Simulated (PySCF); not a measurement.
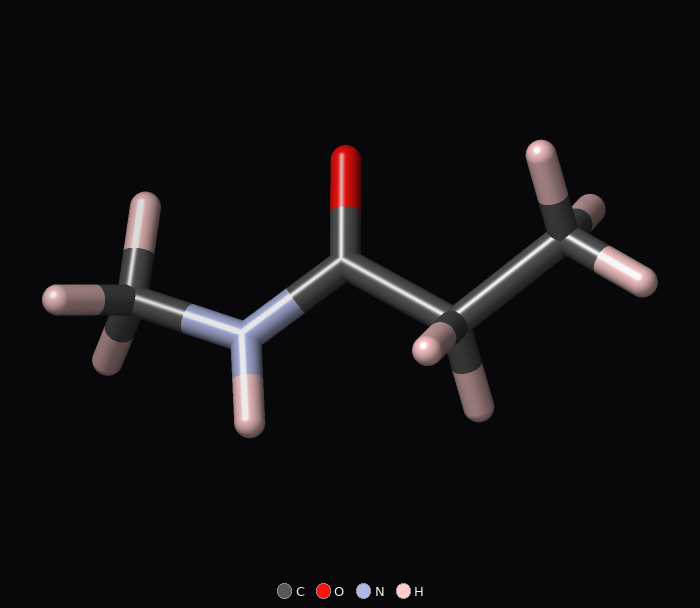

Computed geometry: GFN2-xTB optimisation. No frequency run is at hand to confirm it as a minimum. Level of theory: B3LYP/def2-SVPD, gas phase (PySCF 2.14.0). Excitations: vertical, linear response.

Q: Estimate the mean static polarisability.

A: 62.2 bohr³.

Q: Give the lowest vertical singlet excitation at this level.

A: 5.83 eV.

Q: Give the brightest of the 8 lowest singlets at this level.

A: 7.03 eV.

Q: Estimate the LUMO energy (Kohn–Sham orbital).

A: 0.16 eV.

Run time: the TDDFT B3LYP/def2-SVPD run behind this (15 atoms in its input) needed 25 s of wall time on one thread (processor not recorded).
